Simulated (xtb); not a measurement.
**SiH2I (SMILES [SiH2]I): GFN2-xTB**

What is the vertical doublet–quartet gap of SiH2I at GFN2-xTB? 

The results are computed with xtb 6.7.1 later snapshot.

9 further runs of the same task are left out: 9 set aside as unsound or not needed.

## Step 1: The molecule

SiH2I has 4 atoms, charge 0, and is taken as a doublet. SMILES: `[SiH2]I`. The shape is that of a GFN2-xTB optimisation.

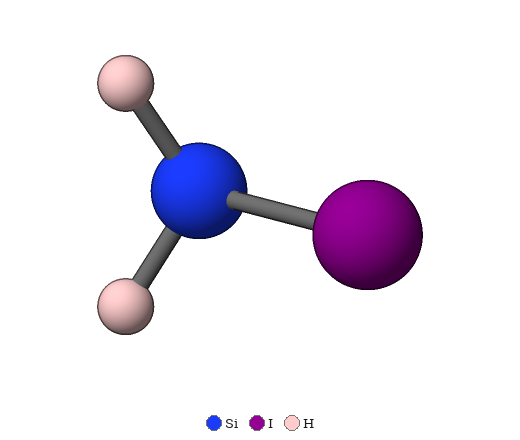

The structure, seen from a chosen angle (silicon blue, iodine purple, hydrogen pink).

## Step 2: Energy and gradient at GFN2-xTB

Contents of .CHRG:

```
0
```

Contents of .UHF:

```
1
```

Contents of in.coord:

```
$coord angs
    -0.2063900    -0.2266700    -0.4104800  Si
     1.8074900    -0.3332000     1.0140200  I
    -1.3569500    -0.5284900     0.4243400  H
    -0.2441500     1.0883600    -1.0278800  H
$end
```

On the command line:

```
xtb in.coord --grad -P 1 > in.out
```

Standard output:

```text
* xtb version 6.7.1
[...]
          :  # basis functions                  22          :
[...]
          :  # electrons                        13          :
[...]
          :  Hamiltonian                  GFN2-xTB          :
[...]
          :  net charge                          0          :
          :  unpaired electrons                  1          :
[...]
   *** convergence criteria satisfied after 12 iterations ***
[...]
         ::                     SUMMARY                     ::
         :::::::::::::::::::::::::::::::::::::::::::::::::::::
         :: total energy              -6.545078848306 Eh    ::
         :: gradient norm              0.000042577216 Eh/a0 ::
         :: HOMO-LUMO gap              2.840111963130 eV    ::
         ::.................................................::
         :: SCC energy                -6.573577436053 Eh    ::
         :: -> isotropic ES            0.011377489316 Eh    ::
         :: -> anisotropic ES         -0.001536658206 Eh    ::
         :: -> anisotropic XC         -0.001517006224 Eh    ::
         :: -> dispersion             -0.002388533722 Eh    ::
         :: repulsion energy           0.028498587746 Eh    ::
         :: add. restraining           0.000000000000 Eh    ::
         :: total charge              -0.000000000000 e     ::
         :::::::::::::::::::::::::::::::::::::::::::::::::::::
[...]
         7        1.0000           -0.3158486              -8.5947 (HOMO)
         8                         -0.2114764              -5.7546 (LUMO)
[...]
     #   Z          covCN         q      C6AA      α(0)
     1  14          2.705     0.384   180.114    29.475
     2  53          0.863    -0.223   388.448    34.024
     3   1          0.921    -0.081     4.928     3.472
     4   1          0.921    -0.081     4.928     3.472
[...]
     #   Z sym  total        # sym  WBO       # sym  WBO       # sym  WBO
 ---------------------------------------------------------------------------
     1  14      2.937 --     2      1.158     3      0.889     4      0.889
     2  53      1.256 --     1      1.158
     3   1      0.992 --     1      0.889
     4   1      0.992 --     1      0.889
 ---------------------------------------------------------------------------
[...]
molecular dipole:
                 x           y           z       tot (Debye)
 q only:       -0.666      -0.109      -0.632
   full:       -1.580       0.191      -0.998       4.775
molecular quadrupole (traceless):
[...]
          | TOTAL ENERGY               -6.545078848306 Eh   |
          | GRADIENT NORM               0.000042577216 Eh/α |
          | HOMO-LUMO GAP               2.840111963130 eV   |
           -------------------------------------------------
[...]
```

Standard error:

```text
normal termination of xtb
```

It took 0.017 s on 1 thread of Arm Neoverse V2, shared host.

## Step 3: The quartet, same level

Contents of mol.xyz:

```xyz
4
start
Si    -0.20639000    -0.22667000    -0.41048000
I      1.80749000    -0.33320000     1.01402000
H     -1.35695000    -0.52849000     0.42434000
H     -0.24415000     1.08836000    -1.02788000
```

On the command line:

```
xtb mol.xyz -u 3 --json --grad > run.log 2> xtb.err
```

Standard output:

```text
* xtb version 6.7.1
[...]
          :  # basis functions                  22          :
[...]
          :  # electrons                        13          :
[...]
          :  Hamiltonian                  GFN2-xTB          :
[...]
          :  net charge                          0          :
          :  unpaired electrons                  3          :
[...]
   *** convergence criteria satisfied after 19 iterations ***
[...]
         ::                     SUMMARY                     ::
         :::::::::::::::::::::::::::::::::::::::::::::::::::::
         :: total energy              -6.323328379564 Eh    ::
         :: gradient norm              0.117315876232 Eh/a0 ::
         :: HOMO-LUMO gap              1.063138890980 eV    ::
         ::.................................................::
         :: SCC energy                -6.351826967310 Eh    ::
         :: -> isotropic ES            0.002200637667 Eh    ::
         :: -> anisotropic ES          0.001376440257 Eh    ::
         :: -> anisotropic XC          0.001218650569 Eh    ::
         :: -> dispersion             -0.002182741463 Eh    ::
         :: repulsion energy           0.028498587746 Eh    ::
         :: add. restraining           0.000000000000 Eh    ::
         :: total charge              -0.000000000000 e     ::
         :::::::::::::::::::::::::::::::::::::::::::::::::::::
[...]
         8        1.0000           -0.1800274              -4.8988 (HOMO)
         9                         -0.1409577              -3.8357 (LUMO)
[...]
     #   Z          covCN         q      C6AA      α(0)
     1  14          2.705     0.139   191.796    30.415
     2  53          0.863    -0.099   379.021    33.608
     3   1          0.921    -0.020     3.432     2.897
     4   1          0.921    -0.020     3.432     2.897
[...]
     #   Z sym  total        # sym  WBO       # sym  WBO       # sym  WBO
 ---------------------------------------------------------------------------
     1  14      2.472 --     2      0.978     3      0.747     4      0.747
     2  53      1.303 --     1      0.978     4      0.163     3      0.163
     3   1      0.927 --     1      0.747     2      0.163
     4   1      0.927 --     1      0.747     2      0.163
 ---------------------------------------------------------------------------
[...]
molecular dipole:
                 x           y           z       tot (Debye)
 q only:       -0.330      -0.019      -0.274
   full:       -0.388       0.304       0.042       1.256
molecular quadrupole (traceless):
[...]
          | TOTAL ENERGY               -6.323328379564 Eh   |
          | GRADIENT NORM               0.117315876232 Eh/α |
          | HOMO-LUMO GAP               1.063138890980 eV   |
           -------------------------------------------------
[...]
```

Standard error:

```text
normal termination of xtb
```

It took 0.017 s on 1 thread of Arm Neoverse V2, shared host.

## Step 4: Outcome

Level: GFN2-xTB.

```
                                        quantity         value
                           doublet: total energy   -6.54508 Eh
                          doublet: dipole moment        4.78 D
            doublet: HOMO energy (partly filled)      -8.59 eV
                            doublet: LUMO energy      -5.75 eV
                      doublet: dispersion energy  -6.27 kJ/mol
               doublet: largest force on an atom    0.002 eV/Å
         doublet: mean polarisability (D4 model)    70.4 bohr³
                           quartet: total energy   -6.32333 Eh
                          quartet: dipole moment        1.26 D
            quartet: HOMO energy (partly filled)      -4.90 eV
                            quartet: LUMO energy      -3.84 eV
                      quartet: dispersion energy  -5.73 kJ/mol
               quartet: largest force on an atom    4.338 eV/Å
         quartet: mean polarisability (D4 model)    69.8 bohr³
vertical energy of the quartet above the doublet      6.034 eV
```

What this shows: The method runs without spin polarisation, so open shells lack the exchange term that lowers high spin: such gaps come out too high and can have the wrong sign. At this shape the quartet lies 6.03 eV (582 kJ/mol) above the doublet. Mulliken charges (doublet) run from -0.22 on I2 to +0.38 on Si1.
